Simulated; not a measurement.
```yaml
atoms:
  - { symbol: C, position_ang: [-1.0861, 1.0162, -1.3020] }
  - { symbol: C, position_ang: [-0.2047, 0.0278, -1.1033] }
  - { symbol: C, position_ang: [0.6685, -0.9011, -0.9606] }
  - { symbol: F, position_ang: [-2.0939, 1.1976, -0.5075] }
  - { symbol: S, position_ang: [1.7192, -2.0289, -0.7779] }
  - { symbol: H, position_ang: [-1.0118, 1.7198, -2.1328] }
```

Geometry: B3LYP/6-31G*.

All numbers below come from isolated molecule in a Gaussian basis; Kohn-Sham density functional theory, functional PBE0.

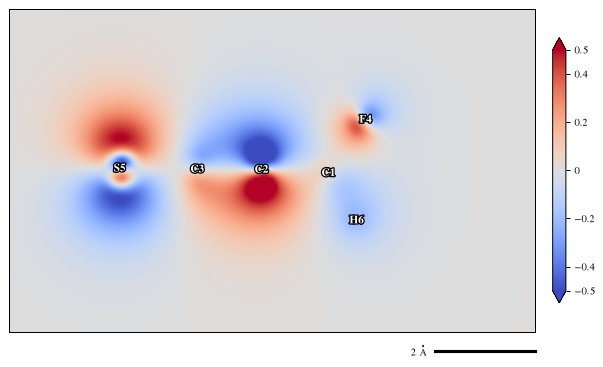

C$_{3}$HFS (charge +1, doublet). The HOMO (α) on the molecular plane (values in Å⁻³ᐟ²; the overall sign is arbitrary).

Question: Describe this orbital and give its energy.

Answer: It lies mainly on S5 (about 45 %), C2 (about 35 %) and C3 (about 15 %); it is symmetric in the molecular plane (an in-plane orbital: σ, lone-pair or in-plane π type). Its energy is −14.28 eV.

Timing: the run behind this (6 atoms in its input) took 68 s of wall time on one thread of Intel Xeon at 2.5 GHz (Skylake/Cascade Lake). The host was shared, so the time is rough. The program was a development build.
